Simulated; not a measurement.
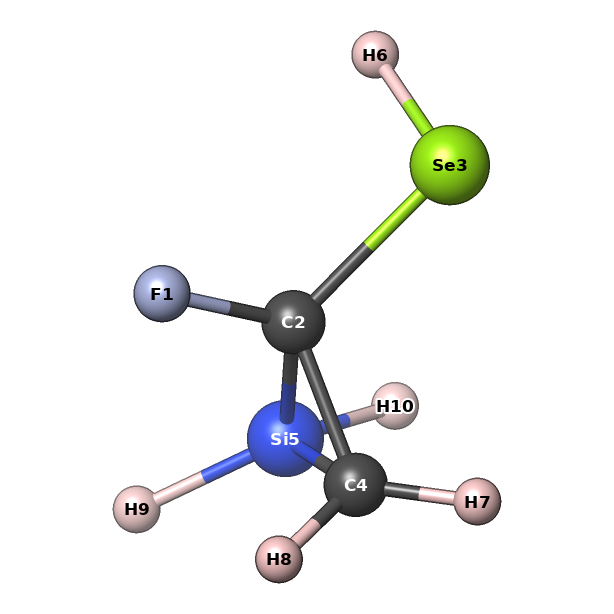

Distant atoms are faded towards the background colour. The geometry was computed by an optimisation with PBE-D4/def2-SVP. No frequency run is at hand to confirm it as a minimum.

Q: Find the stereocentres and stereogenic double bonds.

A: Centres: C2.

Q: Give the R/S and E/Z labels.

A: C2: S (priorities Se3 > Si5 > F1 > C4).

Q: Give a SMILES with the stereochemistry.

A: F[C@@]1([SeH])C[SiH2]1

Cost: a run of the calculation behind this (10 atoms in its input) took 12 s of wall time on 4 threads of Arm Neoverse V1. The host was shared, so the time is rough. The program was a development build.
